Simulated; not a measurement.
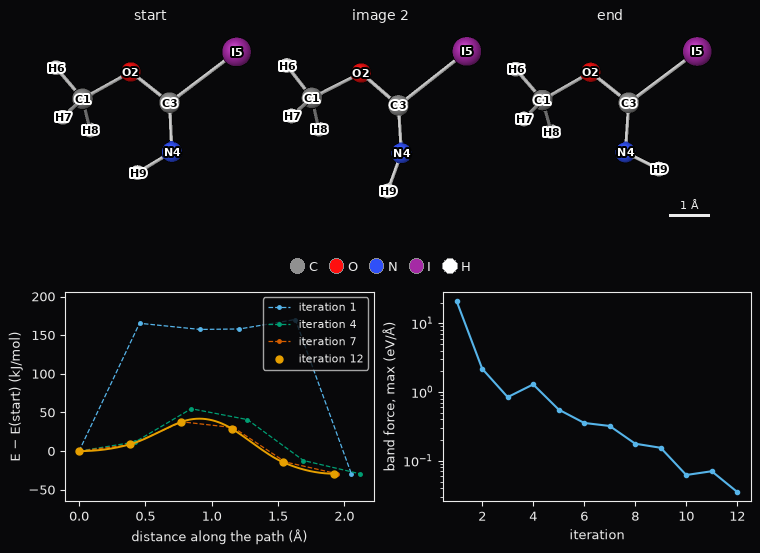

A search for the minimum-energy path of C2H4INO by the nudged elastic band. Images are numbered from 0 (start) to 5 (end). The plot follows the band through its iterations. A ball-and-stick model, seen at a tilt.

All numbers below come from an electronic-structure code, RKS PBE/def2-SVP. Run with 4 movable images; no climbing image; force threshold 0.05 eV/Å; iteration limit 60; starting path through a guess of the saddle point.

> Judge this run.

The run is converged, with reservations. The band converged in 12 iterations. The largest component of the band force went from 21 to 0.035 eV/Å. No image climbed, so unless symmetry puts the highest image on the saddle point, the true maximum along this path can be higher. The first iteration put the highest image at 170.3 kJ/mol. The highest point, image 2, lies 37.7 kJ/mol above the start and 66.9 kJ/mol above the end; the end is at −29.2 kJ/mol relative to the start.

Cost: 51 s on 2 threads of Intel(R) Xeon(R) 6975P-C (Granite Rapids) (shared host), peak memory 0.16 GiB.
